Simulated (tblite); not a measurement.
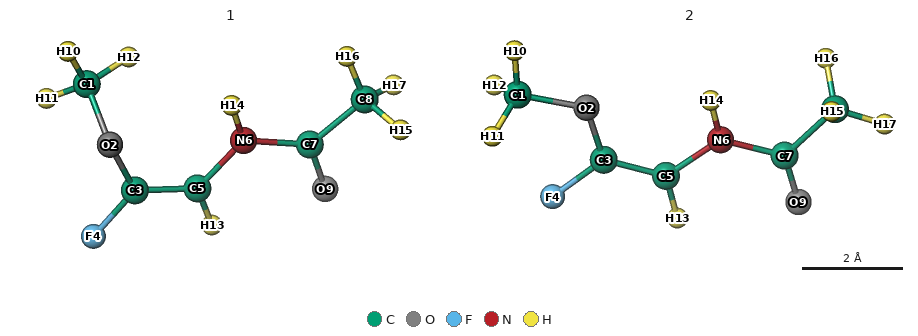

Two geometries of C₅H₈FNO₂, drawn at one scale. One is the start of a relaxation, the other its converged end. Style: ball-and-stick. Shown at a tilt.

Theory: GFN2-xTB geometry optimisation, gas phase (tblite 0.8.0). 

Q: Which of the two is the end point?

A: Structure 2 is the relaxed one. After 152 geometry steps the energy has fallen by 0.921 eV. The atom that moves furthest after the best rigid fit is H12 (1.97 Å). Largest moves by element: H 1.97 Å, O 0.94 Å, F 0.83 Å, C 0.71 Å, N 0.46 Å. Some distances before and after: C7–O9 1.284 → 1.209 Å, N6–C7 1.430 → 1.366 Å, O2–C3 1.408 → 1.354 Å, C5–N6 1.434 → 1.391 Å. Among the angles between lasting bonds that change: N6–C7–C8 123.4° → 112.9°, C8–C7–O9 116.1° → 124.4°, C5–N6–H14 124.0° → 116.5°. Groups turn about O2–C3 by about 85°, C7–C8 by about 45°.
